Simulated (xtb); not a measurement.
**GFN-FF (coordinate dihedral, coordinate atoms (3, 2, 1, 6), force constant 0.05 in the program's units, held value 51.6 degree) run of CH3FOSSi (SMILES OC1S[SiH]1F)**

Wanted: a structure relaxation of CH3FOSSi. 

The calculation is run with xtb 6.7.1.

6 further runs of the same task are left out: 2 that didn't finish, 4 set aside as unsound or not needed.

### 1 The system as given

CH3FOSSi: 8 atoms, total charge 0, spin state singlet. SMILES: `OC1S[SiH]1F`. All atoms were displaced at random from a relaxed shape. The run starts from this shape.

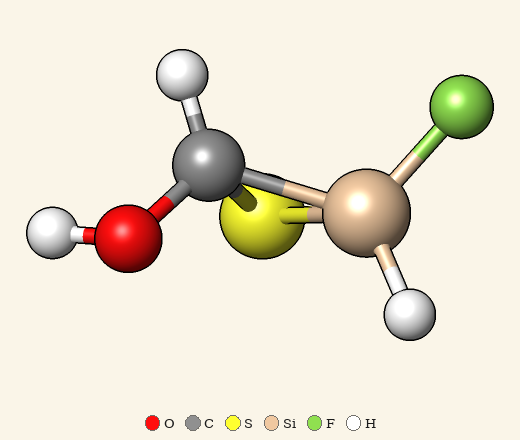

Viewed from a chosen angle; oxygen red, carbon grey, sulfur yellow, silicon light orange, fluorine green, hydrogen white.

### 2 A structure relaxation at GFN-FF (coordinate dihedral, coordinate atoms (3, 2, 1, 6), force constant 0.05 in the program's units, held value 51.6 degree)

detailed.inp reads:

```
$constrain
   force constant=0.05
   dihedral: 3, 2, 1, 6, 51.6
$end
```

struc.sdf reads:

```

     RDKit          3D

  8  8  0  0  0  0  0  0  0  0999 V2000
    1.3491   -0.2563   -1.0249 O   0  0  0  0  0  0  0  0  0  0  0  0
    0.3375    0.4435   -0.3886 C   0  0  2  0  0  0  0  0  0  0  0  0
    0.5159    0.5880    1.5267 S   0  0  0  0  0  0  0  0  0  0  0  0
   -0.9493   -0.5708    0.5304 Si  0  0  1  0  0  4  0  0  0  0  0  0
   -2.4558    0.0439    0.5035 F   0  0  0  0  0  0  0  0  0  0  0  0
    2.1694    0.2774   -1.0277 H   0  0  0  0  0  0  0  0  0  0  0  0
    0.1435    1.4200   -0.7833 H   0  0  0  0  0  0  0  0  0  0  0  0
   -1.0019   -1.9876    0.5589 H   0  0  0  0  0  0  0  0  0  0  0  0
  2  1  1  0
  3  2  1  0
  4  3  1  0
  4  2  1  0
  5  4  1  0
  6  1  1  0
  2  7  1  6
  4  8  1  1
M  END
$$$$
```

Run with:

```
$ xtb struc.sdf --dipole --cma --gff --opt lax --input detailed.inp > run.log 2> xtb.err
```

The program printed:

```text
* xtb version 6.7.1
[...]
   *** GEOMETRY OPTIMIZATION CONVERGED AFTER 25 ITERATIONS ***
[...]
         ::                     SUMMARY                     ::
         :::::::::::::::::::::::::::::::::::::::::::::::::::::
         :: total energy              -0.988321632784 Eh    ::
         :: gradient norm              0.000776767877 Eh/a0 ::
         ::.................................................::
         :: bond energy               -0.977086429900 Eh    ::
         :: angle energy               0.026225222910 Eh    ::
         :: torsion energy             0.000949864602 Eh    ::
         :: repulsion energy           0.053395136709 Eh    ::
         :: electrostat energy        -0.088158182926 Eh    ::
         :: dispersion energy         -0.003917390069 Eh    ::
         :: HB energy                 -0.000000189048 Eh    ::
         :: XB energy                  0.000000000000 Eh    ::
         :: bonded atm energy          0.000241980005 Eh    ::
         :: external energy            0.000000000000 Eh    ::
         :: add. restraining           0.000028354932 Eh    ::
         :: total charge              -0.000000000000 e     ::
[...]
molecular dipole:
                 x           y           z       tot (Debye)
 q only:        0.226       0.480       0.801       2.443
           -------------------------------------------------
          |                Geometry Summary                 |
[...]
          | TOTAL ENERGY               -0.988321632784 Eh   |
          | GRADIENT NORM               0.000776767877 Eh/α |
           -------------------------------------------------
########################################################################
[WARNING] Runtime exception occurred
-1- gfnff_setup: Could not read topology file.
########################################################################
[...]
```

Standard error:

```text
normal termination of xtb
```

Wall time 0.021 s (1 thread of Intel Xeon Platinum 8375C at 2.90GHz (Ice Lake), shared host).

Steps, from the record of the run:

```
step  energy from the first frame kept (eV)
   0                                 0.0000
   1                                -0.6959
   2                                -1.0865
   3                                -1.3507
   4                                -1.6197
   5                                -1.9927
   6                                -2.1864
   7                                -2.3541
   8                                -2.4193
   9                                -2.4353
  10                                -2.4676
  11                                -2.4847
  12                                -2.5104
  13                                -2.5376
  14                                -2.5563
  15                                -2.5714
  16                                -2.5813
  17                                -2.5865
  18                                -2.5896
  19                                -2.5921
  20                                -2.5937
  21                                -2.5955
  22                                -2.5971
  23                                -2.5978
  24                                -2.5980
```

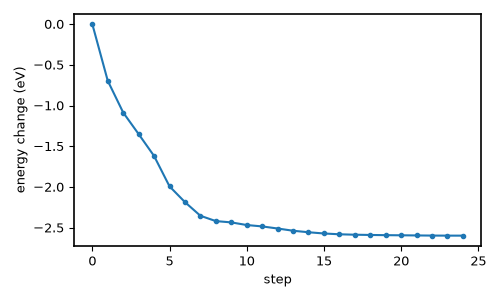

Energy along the run.

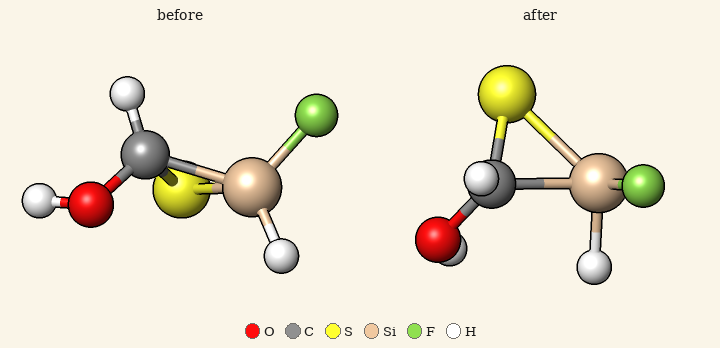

Before and after, at one scale.

After the run. Bond lengths: O1–C2 1.404 Å, C2–S3 1.750 Å, C2–Si4 1.886 Å, S3–Si4 2.168 Å, Si4–F5 1.603 Å, O1–H6 0.981 Å, C2–H7 1.090 Å, Si4–H8 1.469 Å. Some angles: O1–C2–S3 119.2°, O1–C2–Si4 120.4°, S3–C2–Si4 73.1°, C2–S3–Si4 56.3°, C2–Si4–S3 50.6°, C2–Si4–F5 100.7°, S3–Si4–F5 118.1°, O1–C2–H7 109.2°, S3–C2–H7 115.3°, Si4–C2–H7 116.1°.

### 3 Results

Level: GFN-FF (coordinate dihedral, coordinate atoms (3, 2, 1, 6), force constant 0.05 in the program's units, held value 51.6 degree).

| quantity | value |
| --- | --- |
| steric energy (arbitrary zero) | -0.98832 Eh |
| dipole moment (from atomic charges) | 2.44 D |
| dispersion energy | -10.29 kJ/mol |

At the final geometry: Bond lengths: O1–C2 1.404 Å, C2–S3 1.750 Å, C2–Si4 1.886 Å, S3–Si4 2.168 Å, Si4–F5 1.603 Å, O1–H6 0.981 Å, C2–H7 1.090 Å, Si4–H8 1.469 Å. Some angles: O1–C2–S3 119.2°, O1–C2–Si4 120.4°, S3–C2–Si4 73.1°, C2–S3–Si4 56.3°, C2–Si4–S3 50.6°, C2–Si4–F5 100.7°, S3–Si4–F5 118.1°, O1–C2–H7 109.2°, S3–C2–H7 115.3°, Si4–C2–H7 116.1°.
